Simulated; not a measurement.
# Gate voltage at the highest density: 2H-MoTe2 under 1T-PtS2, AB

A layer charged from two gates alike needs a voltage that grows with the carrier density; the slope is e over the total capacitance.

How it was computed: unnamed code, plane waves with PAW datasets (the program's set soft_2), PBE-D3(BJ); isolated slab, charged sheets 4 Å from the outer atoms behind model barriers, atoms held, Fermi-Dirac smearing of 0.02585 eV. The voltage is that of the gates (their mean) against the layer's Fermi level, from the uncharged case, which has a gap of 0.66 eV.

| run | added electrons (10¹³ per cm²) | gate voltage (V) |
| --- | --- | --- |
| run 1 | −1.00 | −0.60 |
| run 2 | −2.00 | −0.91 |
| run 3 | −4.00 | −1.51 |
| run 4 | −7.00 | −2.37 |
| run 5 | −11.00 | ? |

Q: Estimate the withheld value from the rows shown.

A least-squares line through the 4 rows shown has slope 0.2945 and intercept −0.3168; no row lies more than 0.02 V off it. The capacitance is 1.602/0.2945 = 5.44 µF/cm², against 4.43 µF/cm² for plates 4 Å apart in vacuum on both sides; it is the larger, as where the added charge has its centre outside the outer atoms (not examined here). The intercept is mostly the shift of the Fermi level from inside the gap to the band edge. At −11.00 it gives 0.2945 × (−11.00) + (−0.3168) = −3.56 V, beyond the rows fitted. Rounding and scatter of the rows alone allow about ±0.038 V there.

The run itself gives −3.52 V: a miss of +0.04 V, or 1.1 % of the value. The capacitance rises a little towards the highest density.

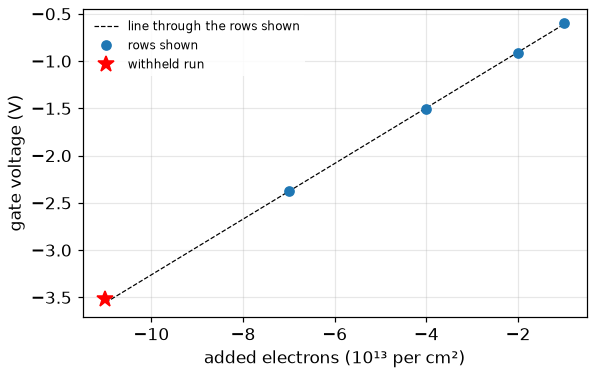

The fit and the withheld run.

**Limits.** The gates are model sheets, not atoms, and low densities sample few k-points. Spin-orbit coupling is left out, which changes the bands of elements this heavy.

Measured cost of this study's runs, whether or not they are used above (PBE-D3(BJ), Te2MoPtS2, 6 atoms, cutoff 420 eV), all on 4 threads of Arm Neoverse V2, shared host:

| run | charge | k-mesh | wall time |
| --- | --- | --- | --- |
| cell relaxation | 0 | 12×12×1 | 2.3 min |
| SCF, bands and DOS | 0 | 48×48×1 | 4.2 min |
| SCF | +0.010742 | 48×48×1 | 4.4 min |
| SCF | +0.021482 | 48×48×1 | 4.3 min |
| SCF | +0.042966 | 48×48×1 | 4.2 min |
| SCF | +0.07519 | 48×48×1 | 4.4 min |
| SCF | +0.118154 | 48×48×1 | 4.3 min |
| SCF, bands and DOS | -0.021482 | 48×48×1 | 4.9 min |
| SCF, bands and DOS | -0.064448 | 48×48×1 | 4.6 min |
| relaxation of atoms | -0.064448 | 18×18×1 | 2.4 min |
| relaxation of atoms | -0.021482 | 18×18×1 | 2.3 min |
